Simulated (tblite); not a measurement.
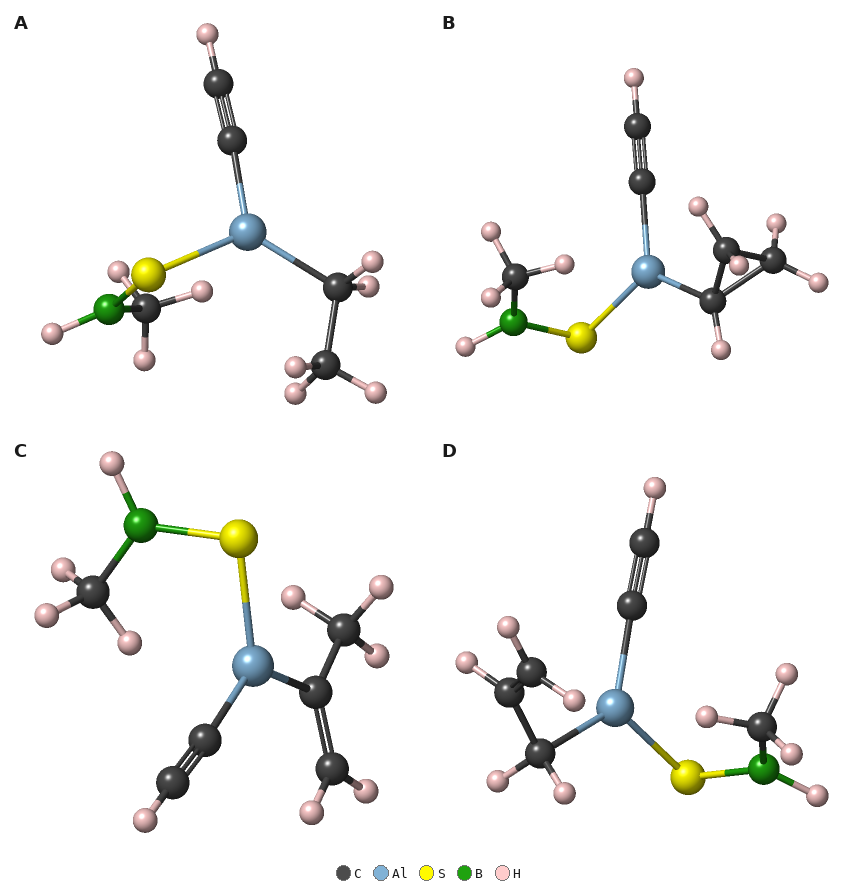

(Drawn from a calculation with tblite.)

Question: Match each picture to its SMILES.
(1) C#[C][Al]([CH2]C)[S]BC
(2) C#[C][Al]([S]BC)[CH]1CC1
(3) C#[C][Al]([S]BC)[C](=C)C
(4) C#[C][Al]([CH2]C=C)[S]BC

Answer: A is (1), B is (2), C is (3), D is (4).

Timing: 4 timed runs behind this (inputs of 18 to 19 atoms) took 1.4 to 1.8 s of wall time each, on one thread of Arm Neoverse N1. The hosts were shared with other jobs.
